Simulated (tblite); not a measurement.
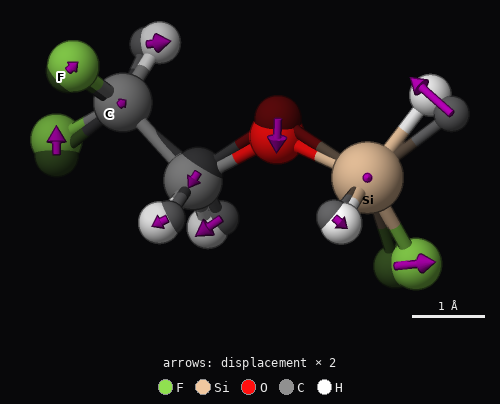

A relaxation of C2H5F3OSi. The starting structure is drawn faded, the final one solid; purple arrows show the displacements, magnified 2 times. The two geometries are superimposed by the best rigid fit.

A ball-and-stick model, seen at a tilt.

All numbers below come from tblite, GFN2-xTB geometry optimisation, gas phase. 

Question: Describe the change and its energy.

Answer: An H atom moves most after the best rigid fit: 0.43 Å. By element the largest moves are H 0.43 Å, F 0.34 Å, O 0.26 Å, C 0.14 Å, Si 0.05 Å. Some distances before and after: H–Si 1.495 → 1.452 Å, H–Si 1.484 → 1.442 Å, C–O 1.427 → 1.391 Å, O–Si 1.646 → 1.616 Å. Bond angles that change, for instance: Si–O–C 118.7° → 131.4°, H–Si–H 110.5° → 121.2°, O–Si–H 110.7° → 100.3°. After 52 geometry steps the energy has fallen by 0.184 eV. Cost: 0.44 s on 1 thread of Arm Neoverse N1 (shared host).
